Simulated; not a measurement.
# 1T-HgF₂ monolayer: electron bands

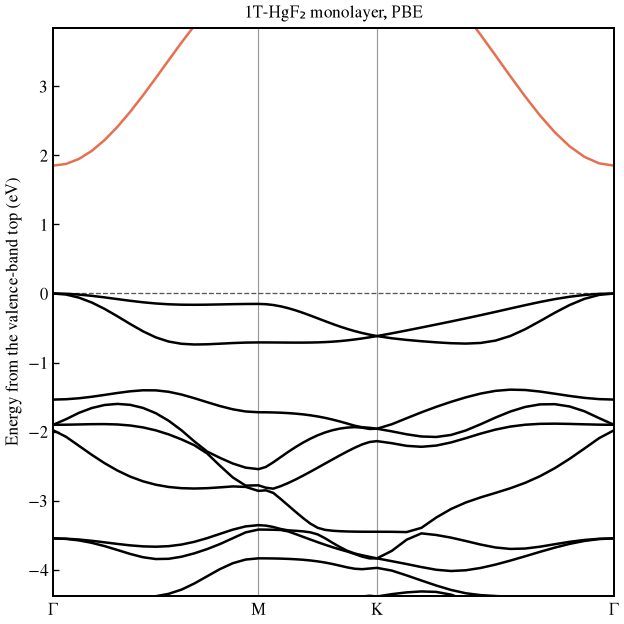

1T-HgF₂ monolayer; a = 3.670 Å in the plane. These bands were calculated with the PBE functional (a plane-wave cutoff of 420 eV and 18 × 18 × 1 k-points). Zero is the top of the valence band.

Both band edges lie at Γ on this path. The smallest gap on the path, 1.85 eV, is a vertical one to within 0.01 eV. The top valence bands (2 of them) reach down to −0.7 eV. Gaps from PBE tend to fall short of measured ones, often by a third or more. Spin–orbit coupling is left out.

The run (SCF, bands and DOS, PBE-D3(BJ), HgF2, 3 atoms, k-mesh 18×18×1, cutoff 420 eV) took 14 s on 2 threads of Arm Neoverse V1, shared host.
